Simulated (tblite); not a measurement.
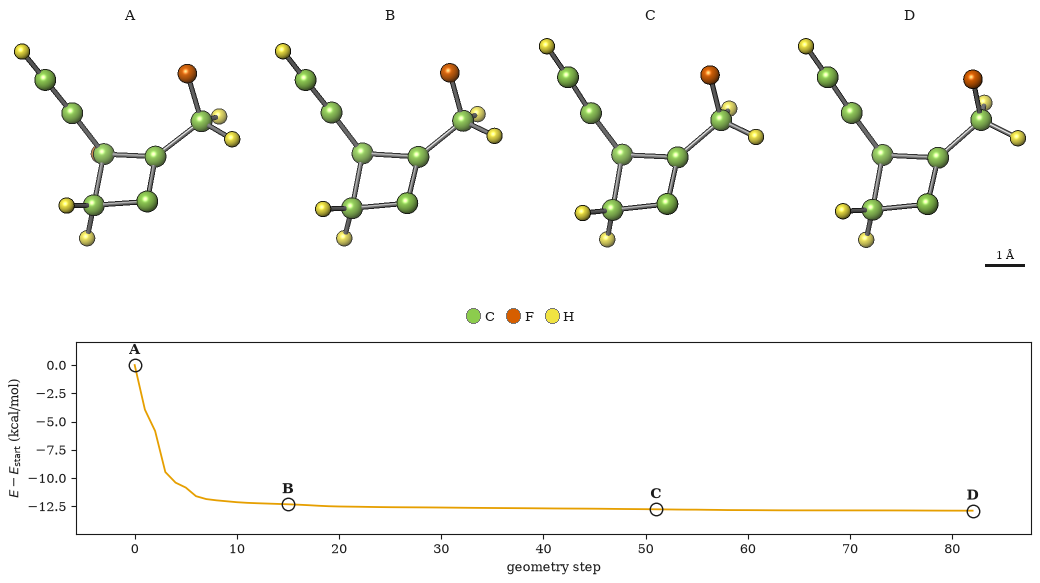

Frames of a relaxation of C$_{7}$H$_{5}$F$_{2}$ (multiplicity 2), marked on the history of the run. The picture is a ball-and-stick view, seen at a tilt.

These are results of GFN2-xTB geometry optimisation, gas phase (tblite 0.8.0), not measurements. 

### What happens along the run?

The largest move after the best rigid fit is that of an H atom, 0.52 Å. By element the largest moves are H 0.52 Å, F 0.40 Å, C 0.15 Å. Among the contacts that change: C–C 1.447 → 1.548 Å, C–C 1.477 → 1.556 Å, C–H 1.139 → 1.095 Å, C–C 1.466 → 1.502 Å. Bond angles that change, for instance: C–C–C 132.5° → 139.8°, C–C–H 109.1° → 115.7°, F–C–H 112.0° → 106.4°. Groups turn about C–C by about 20°. Over 82 geometry steps the energy falls by 12.9 kcal/mol. From step 0 to 15: an H atom moves most (0.14 Å), energy −12.3 kcal/mol. From step 15 to 51: an H atom moves most (0.26 Å), energy −0.44 kcal/mol. From step 51 to 82: an F atom moves most (0.23 Å), energy −0.12 kcal/mol.

```csv
step,"E − E(0), kcal/mol"
0,0.00
1,-3.94
2,-5.83
3,-9.46
4,-10.40
5,-10.84
6,-11.60
7,-11.85
8,-11.96
9,-12.05
10,-12.13
14,-12.28
18,-12.44
21,-12.52
25,-12.57
29,-12.59
33,-12.63
37,-12.66
40,-12.68
44,-12.70
48,-12.73
52,-12.77
55,-12.79
59,-12.83
63,-12.85
67,-12.85
71,-12.86
74,-12.86
78,-12.87
82,-12.88
```

The GFN2-xTB geometry optimisation behind this (14 atoms in its input) took 1.4 s of wall time on one thread of Intel Xeon at 2.5 GHz, with a peak memory of 0.18 GiB. The host was shared with other jobs, which can slow a run.
